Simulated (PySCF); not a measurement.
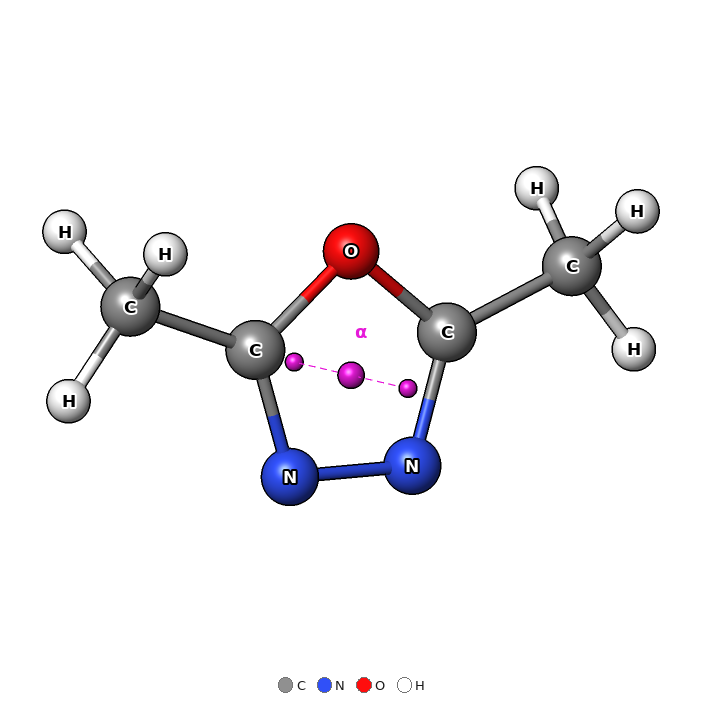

The small points mark where nucleus-independent chemical shifts (NICS) were computed: at the centre of each lettered ring and 1 Å above and below it. Computed geometry: GFN2-xTB optimisation. No frequency run is at hand to confirm it as a minimum. Properties computed with GIAO PBE0/pcSseg-1 NMR shielding, non-relativistic, gas phase (PySCF 2.14.0).

Give NICS(0), NICS(1) and the out-of-plane component NICS(1)zz for each ring (means of the two sides).

```tsv
ring	members	NICS(0)	NICS(1)	NICS(1)zz
α	C2N2O	−9.1	−9.9	−25.0
```

Values in ppm.

Question: What do the values say about the ring currents?

Answer: Ring α: diatropic, as in an aromatic ring. NICS is one index among several.

Cost: the PBE0/pcSseg-1 NMR shielding run behind this (13 atoms in its input) needed 37 s of wall time on one thread (processor not recorded).
